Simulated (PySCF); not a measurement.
**H2S2 at PBE0/STO-3G**

What is the vertical ionisation energy of H2S2 at PBE0/STO-3G? 

The calculation is run with PySCF 2.14.0.

8 further runs of the same task are left out: 8 set aside as unsound or not needed.

**1. The structure to begin with**

The species is H2S2 (4 atoms), meant as a singlet with charge 0. The shape is that of a GFN2-xTB optimisation.

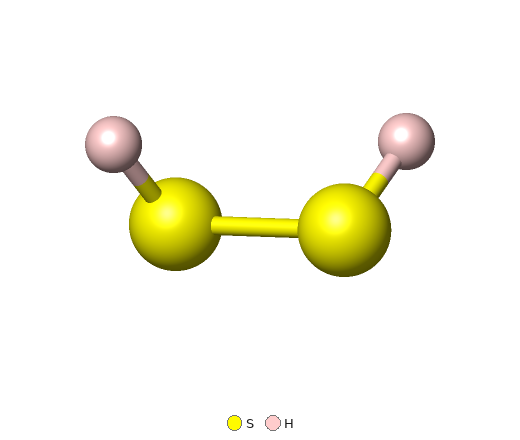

The structure, seen from a chosen angle (sulfur yellow, hydrogen pink).

**2. A single-point energy at PBE0/STO-3G**

mol.xyz reads:

```xyz
4

S     -0.427380    -0.511820    -0.893940
S     -0.422510     0.717510     0.740680
H      0.706880    -0.077850    -1.459730
H      0.143010    -0.127830     1.612990
```

job.py reads:

```python
from pyscf import gto, dft

mol = gto.M(
    atom='mol.xyz',
    verbose=3,
    charge=0,
    max_memory=1860,
    spin=0,
    basis='sto-3g',
)

mf = dft.RKS(mol, xc='pbe0')
mf.conv_tol = 1e-10
mf.grids.level = 5
mf.kernel()
if not mf.converged:
    mf = mf.newton().run(mf.mo_coeff, mf.mo_occ)

e_final = mf.e_tot
print('Final energy', e_final)
```

Launch:

```bash
$ OMP_NUM_THREADS=1 python job.py
```

Output:

```text
converged SCF energy = -788.471920865381
Final energy -788.4719208653813
```

It took 2.1 s on 1 thread of Arm Neoverse V1, shared host; peak memory 0.2 GiB.

**3. The doublet cation at the same level**

run.py reads:

```python
from pyscf import gto, dft

system = gto.Mole()
system.atom = 'S -0.427380 -0.511820 -0.893940; S -0.422510 0.717510 0.740680; H 0.706880 -0.077850 -1.459730; H 0.143010 -0.127830 1.612990'
system.max_memory = 1860
system.spin = 1
system.verbose = 3
system.basis = 'sto-3g'
system.charge = 1
system.build()

mf = dft.UKS(system)
mf.xc = 'pbe0'
mf.grids.level = 5
mf.conv_tol = 1e-10
mf.kernel()
if not mf.converged:
    mf = mf.newton().run(mf.mo_coeff, mf.mo_occ)

e_final = mf.e_tot
print('E(%s) = %.9f' % ('PBE0', e_final))
```

Launch:

```bash
$ OMP_NUM_THREADS=1 python run.py
```

Output:

```text
converged SCF energy = -788.211600140016  <S^2> = 0.75036515  2S+1 = 2.0003651
E(PBE0) = -788.211600140
```

Run time: 3.9 s. Hardware: 1 thread of Arm Neoverse V1, shared host; peak memory 0.21 GiB.

**4. Outcome**

At PBE0/STO-3G:

| quantity | value |
| --- | --- |
| singlet H2S2: total energy | -788.47192 Eh |
| singlet H2S2: dipole moment | 1.14 D |
| singlet H2S2: HOMO energy | -3.76 eV |
| singlet H2S2: LUMO energy | 4.45 eV |
| singlet H2S2: HOMO–LUMO gap | 8.21 eV |
| doublet cation: total energy | -788.21160 Eh |
| doublet cation: HOMO energy (highest over α and β) | -12.32 eV |
| doublet cation: LUMO energy (lowest over α and β) | -10.38 eV |
| doublet cation: ⟨S²⟩ | 0.750 |
| vertical ionisation energy (to the doublet cation) | 7.084 eV |

In words: The vertical ionisation energy comes to 7.08 eV (683 kJ/mol). The negative HOMO energy of the first species, 3.76 eV, lies 3.32 eV below that difference. In a minimal basis such a difference can be off by several eV, whatever the method. Mulliken charges (doublet cation) run from +0.12 on H3 to +0.38 on S2.
